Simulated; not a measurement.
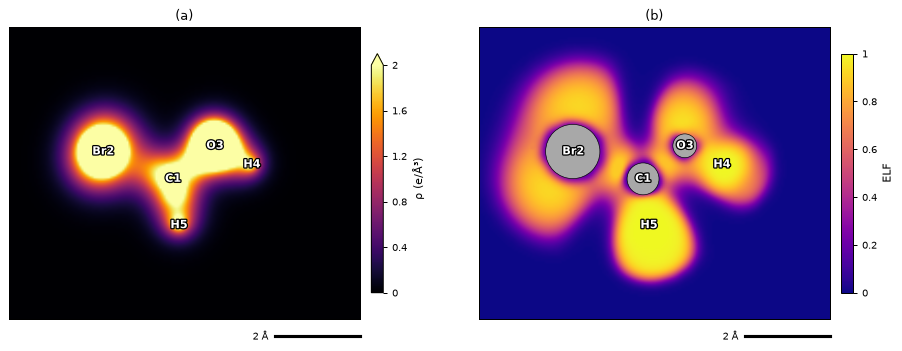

*CH2BrO (SMILES O[CH+]Br) (charge +1). (a) electron density; (b) electron localisation function on the molecular plane. Grey discs cover the atomic cores in the ELF map.*

Geometry: PBE0-D3(BJ)/def2-SVP.

These are results of isolated molecule in a Gaussian basis; Kohn-Sham density functional theory, functional PBE0, not measurements.

```yaml
atoms:
  - { symbol: C, position_ang: [0.1044, 0.8876, 0.9464] }
  - { symbol: Br, position_ang: [0.2255, 2.6055, 1.4090] }
  - { symbol: O, position_ang: [-0.8631, 0.1885, 1.3452] }
  - { symbol: H, position_ang: [-0.8491, -0.7445, 1.0430] }
  - { symbol: H, position_ang: [0.8947, 0.4589, 0.3064] }
```

Q: What do the fields say about this system?

A:
- Atoms in the plane: C, Br, O and H.
- C–O (1.26 Å): ρ at the midpoint is about 3 e/Å³; the ELF peaks at about 0.85 between the atoms; a polar covalent bond.
- C–Br (1.78 Å): ρ at the midpoint is about 1.4 e/Å³; the ELF peaks at about 0.90 between the atoms, as expected for localised, covalent bonding.
- O–H (0.98 Å): ρ is about 3.8 e/Å³ halfway; the ELF climbs to about 1 towards the hydrogen, as it does in any bond to H (an ordinary covalent bond to hydrogen).
- C–H (1.10 Å): ρ at the midpoint is about 2.2 e/Å³; the ELF climbs to about 1 towards the hydrogen: a covalent bond by its length.
- The ELF also peaks beside Br2 and O3, away from the bonds: lone-pair regions.

The run behind this (5 atoms in its input) needed 8.4 s on one thread of Intel Xeon at 2.5 GHz (Skylake/Cascade Lake). The command was `dft run input.yaml --threads 1 --pin off --max-ram 2610MiB --events-out events.jsonl --progress --plain --runs-dir runs`. The host was shared with other jobs. The program was a development build.
